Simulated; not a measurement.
# O_N in GaN (F-43m), charge +1

How does the lattice of GaN (F-43m) respond to O_N at charge +1, and which states lie at the filling edge? The model is a cell of 54 host atoms with 1 N taken out and 1 O put in.

Calculated with an electronic-structure code; plane-wave PAW DFT, r2SCAN; relaxation and single points of a defect supercell at fixed charge in a uniform background.

### Step 1. The structure

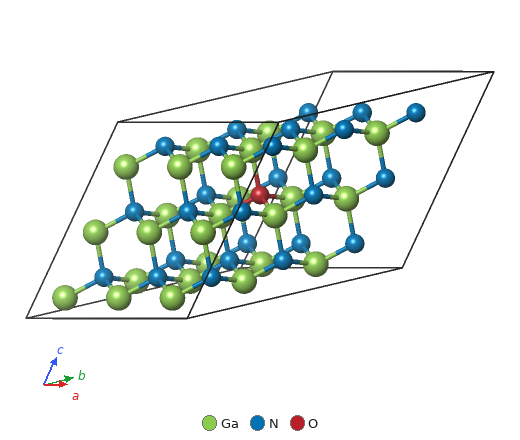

The starting structure, seen from a free direction (gallium green, nitrogen blue, oxygen red).

The cell holds 54 atoms: 27 Ga, 26 N and 1 O. Cell: a = 9.542 Å, b = 9.542 Å, c = 9.542 Å, α = 60.0°, β = 60.0°, γ = 60.0°. It derives from GaN (space group F-43m). Nearest the centre at fractional (0.417, 0.417, 0.417): O28 at 0.00 Å, Ga29 at 1.95 Å, Ga45 at 1.95 Å, Ga33 at 1.95 Å, Ga27 at 1.95 Å, N46 at 3.18 Å, N34 at 3.18 Å, N16 at 3.18 Å. The cell carries charge +1.

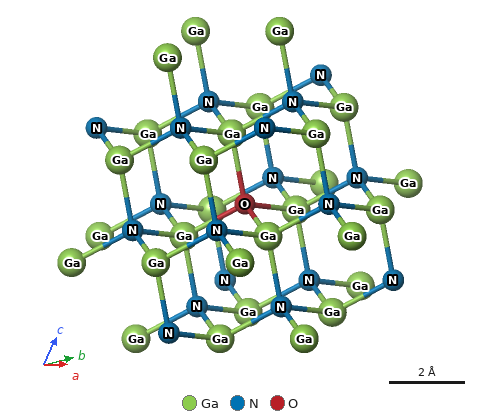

The atoms within 5 Å of the centre.

As a file:

```xyz
54
Lattice="0.0000 6.7473 6.7473 6.7473 0.0000 6.7473 6.7473 6.7473 0.0000" Properties=species:S:1:pos:R:3 pbc="T T T"
Ga    0.0000    0.0000    0.0000
N     1.1245    1.1245    1.1245
Ga    2.2491    2.2491    0.0000
N     3.3736    3.3736    1.1245
Ga    4.4982    4.4982    0.0000
N     5.6227    5.6227    1.1245
Ga    2.2491    0.0000    2.2491
N     3.3736    1.1245    3.3736
Ga    4.4982    2.2491    2.2491
N     5.6227    3.3736    3.3736
Ga    6.7473    4.4982    2.2491
N     7.8718    5.6227    3.3736
Ga    4.4982    0.0000    4.4982
N     5.6227    1.1245    5.6227
Ga    6.7473    2.2491    4.4982
N     7.8718    3.3736    5.6227
Ga    8.9964    4.4982    4.4982
N    10.1209    5.6227    5.6227
Ga    0.0000    2.2491    2.2491
N     1.1245    3.3736    3.3736
Ga    2.2491    4.4982    2.2491
N     3.3736    5.6227    3.3736
Ga    4.4982    6.7473    2.2491
N     5.6227    7.8718    3.3736
Ga    2.2491    2.2491    4.4982
N     3.3736    3.3736    5.6227
Ga    4.4982    4.4982    4.4982
O     5.6227    5.6227    5.6227
Ga    6.7473    6.7473    4.4982
N     7.8718    7.8718    5.6227
Ga    4.4982    2.2491    6.7473
N     5.6227    3.3736    7.8718
Ga    6.7473    4.4982    6.7473
N     7.8718    5.6227    7.8718
Ga    8.9964    6.7473    6.7473
N    10.1209    7.8718    7.8718
Ga    0.0000    4.4982    4.4982
N     1.1245    5.6227    5.6227
Ga    2.2491    6.7473    4.4982
N     3.3736    7.8718    5.6227
Ga    4.4982    8.9964    4.4982
N     5.6227   10.1209    5.6227
Ga    2.2491    4.4982    6.7473
N     3.3736    5.6227    7.8718
Ga    4.4982    6.7473    6.7473
N     5.6227    7.8718    7.8718
Ga    6.7473    8.9964    6.7473
N     7.8718   10.1209    7.8718
Ga    4.4982    4.4982    8.9964
N     5.6227    5.6227   10.1209
Ga    6.7473    6.7473    8.9964
N     7.8718    7.8718   10.1209
Ga    8.9964    8.9964    8.9964
N    10.1209   10.1209   10.1209
```

Known beforehand: the electronic dielectric constant, 6.00, and the static one, 10.56, computed on the host (DFPT, PBEsol, on the r2SCAN cell), and a cell off the functional's own equilibrium shifts the ionic part.

The cell's shortest repeat is 9.5 Å.

### Step 2. Relaxation, r2SCAN

Random displacements of about 0.05 Å break the site symmetry at the start, so that the relaxation can reach a distorted minimum if there is one. Forces are taken on a 2×2×2 shifted mesh. The cell holds 1 electron fewer than the neutral one, with a uniform background that keeps it neutral on the whole.

Contents of qp1.relax/input.yaml:

```yaml
crystal:
  lattice:
    - [0.0, 2.24909694, 2.24909694]
    - [2.24909694, 0.0, 2.24909694]
    - [2.24909694, 2.24909694, 0.0]
  atoms:
    - { symbol: Ga, position: [0.0, 0.0, 0.0] }
    - { symbol: "N", position: [0.25, 0.25, 0.25] }
  supercell: [3, 3, 3]
  defects: [{ substitution: { at: 27, symbol: O } }]
total_charge: 1
basis:
  ecutwfc: 500
  xc_grid: 2
hamiltonian:
  xc: r2scan
  pseudopotentials: { kind: paw, paw: { folder: soft_1 } }
kpoints:
  mp_grid: { grid: [2, 2, 2], shift: [0.5, 0.5, 0.5] }
scf:
  occupations: { method: fixed }
  max_iter: 80
output:
  forces: true
  charged_corrections: { epsilon: 6.0, static_epsilon: 10.56 }
relax:
  f_tol: 0.02
  max_steps: 80
  random_displacement: { amplitude: 0.05, seed: 314 }
checkpoint:
  write: "../qp1.relax.run"
  compress: false
  write_wavefunctions: true
  write_every: 100000
```

Launch:

```console
$ dft run input.yaml --threads 4 --pin off --max-ram 15073MiB --backend cpu --events-out ev --progress --plain --runs-dir out
```

Numbers of over 12 decimals in the logs are rounded to 6 here.

Output:

```text
[... repeated set-up lines and file paths are left out, and long positions are rounded to six places ...]
Engine: dft, x86_64-unknown-linux-gnu
Pseudopotentials: kind: paw
Pseudopotential: Ga, paw, valence charge 13, recommended cutoff 500 eV (meta_gga), soft_1/Ga.paw
Pseudopotential: N, paw, valence charge 5, recommended cutoff 500 eV (meta_gga), soft_1/N.paw
Pseudopotential: O, paw, valence charge 6, recommended cutoff 500 eV (meta_gga), soft_1/O.paw
Functional definition: r2SCAN
  parameter k0 = 0.174
  parameter k1 = 0.065
  parameter a1 = 4.9479
  exchange = r2scan_x(k0 = k0, k1 = k1, a1 = a1)
  correlation = r2scan_c
Crystal: 54 atoms, lattice volume = 614.353 Å³
Basis set: ecut = 500 eV, 15593 PW (Γ), exchange–correlation on 144×144×144 points (8 copies of the dense FFT grid, shifted against one another)
Bands: 297, of which v1, the nominal top of the filled ones, is band 243 counted from 1 (242 counted from 0)
Symmetry: 1 space group operations
k-points: 4 of 8 (time reversal used)
Non-local potential: Ga, projectors of the file, l = 0: 2, l = 1: 2, l = 2: 3, l = 3: 1
Non-local potential: N, projectors of the file, l = 0: 2, l = 1: 2, l = 2: 1
Non-local potential: O, projectors of the file, l = 0: 2, l = 1: 2, l = 2: 1
PAW form: soft (Blöchl's): semilocal exchange-correlation on the pseudo side does not see the compensation charge
PAW frozen core: Ga, regenerated for the run's functional (the file was generated under x = pbe(κ = 0.804, μ = 0.219515), c = pbe(β = 0.066725))
PAW frozen core: N, regenerated for the run's functional (the file was generated under x = pbe(κ = 0.804, μ = 0.219515), c = pbe(β = 0.066725))
PAW frozen core: O, regenerated for the run's functional (the file was generated under x = pbe(κ = 0.804, μ = 0.219515), c = pbe(β = 0.066725))
PAW one-centre angular grid: Ga, 590 points (default); XC on 160 Gauss nodes
PAW one-centre angular grid: N, 302 points (default); XC on 160 Gauss nodes
PAW one-centre angular grid: O, 302 points (default); XC on 160 Gauss nodes
Initial density: superposition of atomic densities (chi_scale 0.1, normalization cell, long waves kept (reshape's long-wave potential 0.19 eV rms))
Initial wavefunctions: pseudopotential atomic-orbital guess
Functional: x = r2scan, c = r2scan; τ floored in thin density (d = 2e-4 eV/Å³)
SCF iter   1: F=—  HF=-112972.975241 eV  |F-HF|=—  |Δ(HF+E_count)|=         —  Δρ=1.25e-1  dr2=8.04e1  dr2_τ=7.78e0  ethr=3.10e-3  ⟨swp⟩=4.0  Hψ=3122  notcnv=0  defer=201
preconditioner: auto → Resta (q_TF=auto, 2.624 Å⁻¹)  ε∞=4.4  [insulator: Δε(μ)=3.172 eV  Ē_g=18.039 eV  n_scr=168 (ndim 8)  ℏωp=33.0 eV  f_vac=0.000  ε∞_Penn≈4.4]
SCF iter   2: F=—  HF=-112954.954118 eV  |F-HF|=—  |Δ(HF+E_count)|=    1.80e1  Δρ=5.47e-2  dr2=1.11e1  dr2_τ=1.21e0  ethr=3.10e-3  ⟨swp⟩=3.0  Hψ=2297  notcnv=0  defer=205
SCF iter   3: F=—  HF=-112955.241500 eV  |F-HF|=—  |Δ(HF+E_count)|=   2.87e-1  Δρ=2.05e-2  dr2=2.13e0  dr2_τ=1.56e-1  ethr=2.28e-3  ⟨swp⟩=2.0  Hψ=1974  notcnv=0  defer=204
SCF iter   4: F=—  HF=-112955.067527 eV  |F-HF|=—  |Δ(HF+E_count)|=   1.74e-1  Δρ=6.91e-3  dr2=2.34e-1  dr2_τ=3.11e-2  ethr=4.39e-4  ⟨swp⟩=3.0  Hψ=2056  notcnv=0  defer=208
SCF iter   5: F=—  HF=-112955.074651 eV  |F-HF|=—  |Δ(HF+E_count)|=   7.12e-3  Δρ=2.99e-3  dr2=3.16e-2  dr2_τ=2.30e-3  ethr=4.82e-5  ⟨swp⟩=3.0  Hψ=2281  notcnv=0  defer=208
SCF iter   6: F=—  HF=-112955.088251 eV  |F-HF|=—  |Δ(HF+E_count)|=   1.36e-2  Δρ=5.53e-4  dr2=1.83e-3  dr2_τ=5.47e-5  ethr=6.51e-6  ⟨swp⟩=2.0  Hψ=1969  notcnv=0  defer=208
SCF iter   7: F=—  HF=-112955.087915 eV  |F-HF|=—  |Δ(HF+E_count)|=   3.36e-4  Δρ=1.83e-4  dr2=1.79e-4  dr2_τ=7.49e-6  ethr=3.77e-7  ⟨swp⟩=2.0  Hψ=1969  notcnv=0  defer=208
SCF iter   8: F=—  HF=-112955.087920 eV  |F-HF|=—  |Δ(HF+E_count)|=   5.06e-6  Δρ=6.22e-5  dr2=1.76e-5  dr2_τ=9.93e-7  ethr=3.68e-8  ⟨swp⟩=2.0  Hψ=1961  notcnv=0  defer=208
SCF iter   9: F=-112955.087929 eV  HF=-112955.087935 eV  |F-HF|=5.55e-6  |Δ(HF+E_count)|=   1.45e-5  Δρ=3.36e-5  dr2=6.88e-6  dr2_τ=1.00e-6  ethr=2.06e-9  ⟨swp⟩=3.8  Hψ=3183  notcnv=0
SCF 1 converged in 9 iterations: F = -112955.087929 eV  dr2 = 6.88e-6
  greatest PAW one-centre occupation: 0.995 electrons in one spin orbital (limit 2), on the Ga atom at site 32 (counted from 0), in its partial waves of l = 2
relax step   1: F+E_penalty+E_count = -112955.08792908 eV  Δ(F+E_penalty+E_count) = +0.000e0 eV  max|allowed force component| = 1.821e0 eV/Å  Δτ_max = 0.0000 Å  (9 SCF iters, dr2 threshold 1.00e-5 eV, accepted)
[... the SCF cycles and remarks between the steps are left out from here to the last step ...]
relax step   2: F+E_penalty+E_count = -112956.16158125 eV  Δ(F+E_penalty+E_count) = -1.074e0 eV  max|allowed force component| = 9.363e-1 eV/Å  Δτ_max = 0.0729 Å  (6 SCF iters, dr2 threshold 1.00e-4 eV, accepted)
relax step   3: F+E_penalty+E_count = -112956.49193930 eV  Δ(F+E_penalty+E_count) = -3.304e-1 eV  max|allowed force component| = 1.745e-2 eV/Å  Δτ_max = 0.0390 Å  (6 SCF iters, dr2 threshold 5.48e-5 eV, accepted)
iter 1 solved again at ethr=4.16e-9 eV; its pass at ethr=3.10e-3 eV (dr2=2.02e-5 eV) is discarded
SCF iter   1: F=—  HF=-112956.491948 eV  |F-HF|=—  |Δ(HF+E_count)|=         —  Δρ=5.92e-5  dr2=2.02e-5  dr2_τ=1.51e-6  ethr=4.16e-9  ⟨swp⟩=1.0  Hψ=3004  notcnv=0  defer=207
SCF iter   2: F=—  HF=-112956.491946 eV  |F-HF|=—  |Δ(HF+E_count)|=   1.87e-6  Δρ=2.84e-5  dr2=5.49e-6  dr2_τ=2.83e-7  ethr=4.16e-9  ⟨swp⟩=2.0  Hψ=1961  notcnv=0  defer=207
SCF iter   3: F=—  HF=-112956.491946 eV  |F-HF|=—  |Δ(HF+E_count)|=   5.02e-7  Δρ=1.53e-5  dr2=1.61e-6  dr2_τ=5.24e-8  ethr=1.13e-9  ⟨swp⟩=3.0  Hψ=2038  notcnv=0  defer=207
SCF iter   4: F=-112956.491947 eV  HF=-112956.491947 eV  |F-HF|=3.10e-8  |Δ(HF+E_count)|=   3.55e-7  Δρ=3.12e-6  dr2=5.13e-8  dr2_τ=5.05e-9  ethr=2.06e-11  ⟨swp⟩=2.0  Hψ=4137  notcnv=0
SCF 4 converged in 4 iterations: F = -112956.491947 eV  dr2 = 5.13e-8
relax step   4: F+E_penalty+E_count = -112956.49194668 eV  Δ(F+E_penalty+E_count) = -7.374e-6 eV  max|allowed force component| = 1.844e-2 eV/Å  Δτ_max = 0.0000 Å  (4 SCF iters, accepted)
NSCF: frozen V_eff on 4 k-points
the band table was solved once a step of the walk had ended and its energy, with any forces and stress, was formed, with the checks that follow a solve (4703 applications of the Hamiltonian). They found nothing against the state; [...]
iter 1 solved again at ethr=1.06e-11 eV; its pass at ethr=3.10e-3 eV (dr2=5.14e-8 eV) is discarded
SCF iter   1: F=—  HF=-112956.491947 eV  |F-HF|=—  |Δ(HF+E_count)|=         —  Δρ=3.12e-6  dr2=5.13e-8  dr2_τ=5.05e-9  ethr=1.06e-11  ⟨swp⟩=1.0  Hψ=3304  notcnv=0
SCF iter   2: F=-112956.491947 eV  HF=-112956.491947 eV  |F-HF|=3.17e-9  |Δ(HF+E_count)|=   6.52e-9  Δρ=1.52e-6  dr2=1.36e-8  dr2_τ=6.57e-10  ethr=1.06e-11  ⟨swp⟩=3.2  Hψ=3145  notcnv=0
SCF 5 converged in 2 iterations: F = -112956.491947 eV  dr2 = 1.36e-8
NSCF: frozen V_eff on 4 k-points
the band table was solved once a step of the walk had ended and its energy, with any forces and stress, was formed, with the checks that follow a solve (3598 applications of the Hamiltonian). They found nothing against the state; [...]
SCF converged after 2 iterations
Free energy (F): -112956.491947 eV
Harris-Foulkes:  -112956.491947 eV  (|F-HF|=3.17e-9)
Internal energy: -112956.491947 eV  (E = F + TS)
E sigma→0 (E₀):  -112956.491947 eV
Fermi energy:    9.333954 eV
--- Per-component energies (eV) ---
  E_band       = -431.808184
  E_kinetic    = 6518.783928
  E_local      = -38280.015753  (includes V_loc(G=0)·N_el)
  E_nonlocal   = -1415.991501
  E_hartree    = 24277.302761
  E_xc         = -3129.613977
  E_vxc        = -3784.507602  (∫ρ·V_xc dr)
  E_paw        = -57853.185000  (= ΣΔE_a)
  E_vpaw       = -12231.695835  (= ΣTr[D̂ρ^β])
  E_aug_tail   = 0.000707  (compensation charges beyond the density's cutoff)
  E_vtau       = 207.011840  (kinetic-family band-sum trace: ∫τ·v_τ [+ j·A + Jᵃ·Aᵃ] dr)
  E_ewald      = -43055.339722
  E_core_change = -18.433390  (= ΣΔE_core)
  E_smearing   = -0.000000  (= −TS)
  E_closure    = 0.000000  (closes the sum)
  E_deformation_potential = 18.069156  (in the stress; not in F)
  Σ components = -112956.491947   (vs F -112956.491947, Δ=0.00e0)
--- Forces (eV/Å), atoms counted from 1 ---
  atom   1  Ga    -0.00213022     0.00148982    -0.00652899
  atom   2  N      0.00008243     0.00047049     0.00322028
  [... 9 atoms left out ...]
  atom  12  N     -0.00393812    -0.00060546     0.00187353
  [... 3 atoms left out ...]
  atom  16  N     -0.00726790     0.00089498     0.00403576
  [... 10 atoms left out ...]
  atom  27  Ga    -0.00049118    -0.00053420    -0.00221571
  atom  28  O     -0.01059632    -0.00478609     0.01181702
  atom  29  Ga     0.01837838     0.01030836    -0.00962706
  atom  30  N     -0.00067417    -0.00130112    -0.00422085
  [... 2 atoms left out ...]
  atom  33  Ga     0.00251619     0.00032280    -0.00320390
  atom  34  N     -0.00015347     0.00086759     0.00056030
  [... 10 atoms left out ...]
  atom  45  Ga     0.00350556    -0.00637522    -0.00376239
  atom  46  N      0.00209485    -0.00072870     0.00178859
  [... 8 atoms left out ...]
  max |Σ_I F_I| component: 7.31e-3 eV/Å
--- Charged-cell corrections in eV (Makov–Payne, q = +1.000 e, ε = 10.560) ---
  F (periodic)     = -112956.491947  (uncorrected; the corrections below are reported, never added to it)
  E_corr1          = +0.231646  (monopole, q²α_M/2εL)
  F Makov-Payne    = -112956.260301  (F + E_corr1; no measured alignment; for a localised charge, not one spread in a band: unchecked)
  no potential alignment in this run, which stands beside a crystal: run the host's input off dft write-host-input, and read the two finished runs by dft place-levels (neither reads a slab, a wire or a sheet, whose cell leaves a vacuum)
--- Band table (eV) ---
  k-point 0: bands = ["-10.7846", "-7.2223", "-6.7817", "-6.6218", [... 289 left out ...] "18.6205", "18.8383", "18.9760", "20.0586"]
  k-point 1: bands = ["-10.7844", "-7.0470", "-6.8987", "-6.7556", [... 289 left out ...] "18.4846", "18.4987", "19.1489", "19.3185"]
  [... further k-points left out ...]
--- Relaxed structure (4 steps of the walk, 4 accepted, 0 SCFs on fresh bases) ---
  F+E_penalty+E_count = -112956.49194668 eV   max|allowed force component| = 1.844e-2 eV/Å
  atoms:
    - { symbol: Ga, position: [-0.001218, 0.000331, -0.000300] }
    - { symbol: N, position: [0.082212, 0.083707, 0.083230] }
    [... 9 atoms left out ...]
    - { symbol: N, position: [0.082820, 0.417425, 0.748678] }
    [... 3 atoms left out ...]
    - { symbol: N, position: [0.082659, 0.749095, 0.417084] }
    [... 10 atoms left out ...]
    - { symbol: Ga, position: [0.328838, 0.330232, 0.329714] }
    - { symbol: O, position: [0.415556, 0.417001, 0.416718] }
    - { symbol: Ga, position: [0.328983, 0.330198, 0.676830] }
    - { symbol: N, position: [0.416170, 0.417466, 0.748549] }
    [... 2 atoms left out ...]
    - { symbol: Ga, position: [0.328758, 0.677597, 0.329758] }
    - { symbol: N, position: [0.416043, 0.749117, 0.417033] }
    [... 10 atoms left out ...]
    - { symbol: Ga, position: [0.676262, 0.330159, 0.329799] }
    - { symbol: N, position: [0.747720, 0.417484, 0.417058] }
    [... 8 atoms left out ...]
```

Wall time 3.4 min (4 threads of Intel Xeon Platinum 8375C at 2.90GHz (Ice Lake), shared host); peak memory 5.3 GiB; 12 min of CPU time.

Relaxation path:

| step | energy less that of the first step (eV) | largest force component (eV/Å) |
| --- | --- | --- |
| 1 | 0.0000 | 1.8214 |
| 2 | -1.0737 | 0.9363 |
| 3 | -1.4040 | 0.0175 |
| 4 | -1.4040 | 0.0184 |

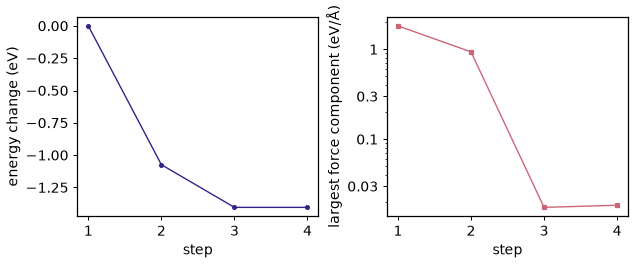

Energy and largest force along the relaxation.

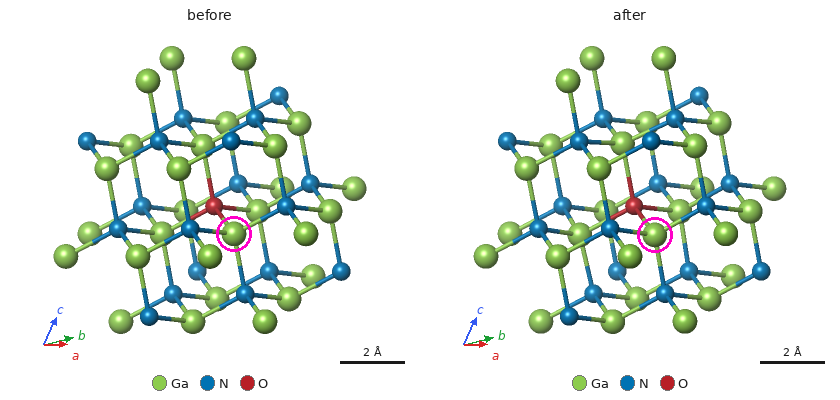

Before and after: the atoms that start within 5 Å of the centre. Ga45, which moves most, is ringed if it is among them.

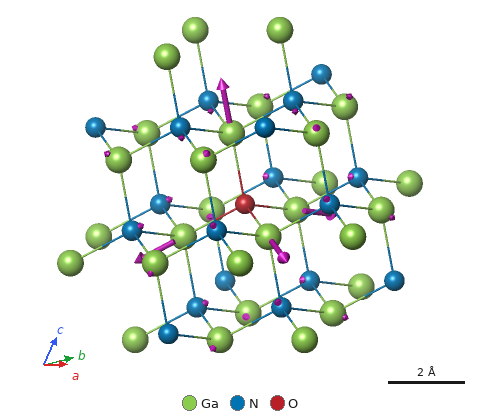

Displacements in the relaxation from the typed sites near the centre, exaggerated, the mean shift taken out; the longest in the cell stands for 0.08 Å.

The atoms that moved most (Å, from the sites as typed, ahead of the random displacement, the mean shift of all atoms taken out):

| atom | dx | dy | dz | length |
| --- | --- | --- | --- | --- |
| Ga45 | -0.047 | 0.048 | 0.048 | 0.083 |
| Ga33 | 0.048 | -0.048 | 0.047 | 0.082 |
| Ga27 | -0.047 | -0.047 | -0.047 | 0.082 |
| Ga29 | 0.045 | 0.047 | -0.046 | 0.080 |
| Ga41 | 0.001 | 0.011 | 0.001 | 0.012 |
| Ga47 | -0.001 | 0.011 | -0.001 | 0.011 |
| Ga15 | -0.001 | -0.011 | 0.000 | 0.011 |
| Ga31 | 0.002 | -0.011 | -0.001 | 0.011 |

The largest force component ends at 0.0184 eV/Å, within the tolerance of 0.02 eV/Å. The energy fell by 1.40 eV, counted from the randomly displaced start.

Neighbours of O28 at the end:

| atom | distance (Å) |
| --- | --- |
| Ga29 | 2.027 |
| Ga27 | 2.030 |
| Ga33 | 2.030 |
| Ga45 | 2.031 |
| N12 | 3.171 |
| N30 | 3.172 |
| N10 | 3.172 |
| N24 | 3.172 |
| N22 | 3.172 |
| N44 | 3.173 |
| N16 | 3.173 |
| N40 | 3.173 |
| N34 | 3.173 |
| N32 | 3.173 |
| N26 | 3.173 |
| N46 | 3.173 |

(Continued in part 2 of 2.)

[Logs are printed without paths, hosts, clocks, repeated set-up lines and the standing remarks that a program may print on its own settings, such as how far it seeks lower states.]

[Hosts, paths, dates, database ids (printed as entryN), source tags and the programs' standing remarks are cut or masked in the printed files.]

[A defect's name tells the site on which it was built; relaxed atoms can leave that site.]

[For some hosts the program warned that the k-mesh of the response run may be too coarse for force constants and the static dielectric constant; such warnings are not shown here.]
